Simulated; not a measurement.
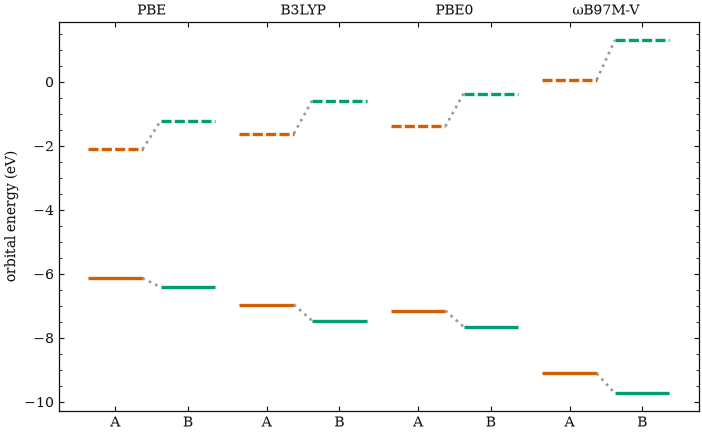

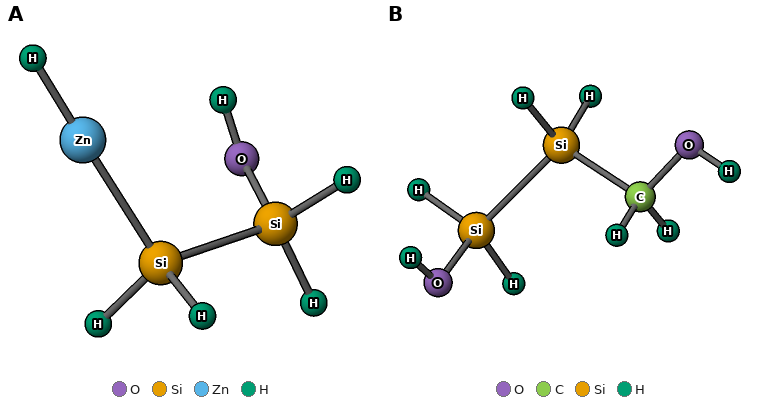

One change: A, ZnSi₂H₆O (SMILES O[SiH2][SiH2][ZnH]), becomes B, CH₈O₂Si₂ (SMILES OC[SiH2][SiH2]O). ZnH on Si is replaced by CH₃O (bound through C). HOMO (solid) and LUMO (dashed) computed in def2-TZVPP at PBE0-D4/def2-TZVP geometries, both minima by their frequencies, gas phase. Empty levels above zero depend strongly on the basis.

Q: What does the change do to HOMO and LUMO?

A: PBE: the HOMO falls by 0.27 eV, the LUMO rises by 0.89 eV, and the separation goes from 4.03 to 5.20 eV. B3LYP: the HOMO falls by 0.50 eV, the LUMO rises by 1.03 eV, and the separation goes from 5.34 to 6.88 eV. PBE0: the HOMO falls by 0.50 eV, the LUMO rises by 1.03 eV, and the separation goes from 5.75 to 7.29 eV. ωB97M-V: the HOMO falls by 0.62 eV, the LUMO rises by 1.24 eV, and the separation goes from 9.18 to 11.05 eV.

Q: Do the functionals agree on the effect?

A: They agree on the direction for both levels; the HOMO shift lies between −0.62 and −0.27 eV and the LUMO shift between 0.89 and 1.24 eV, while the separations themselves differ by up to 5.9 eV between functionals.

Caveats: one conformer of each flexible molecule.
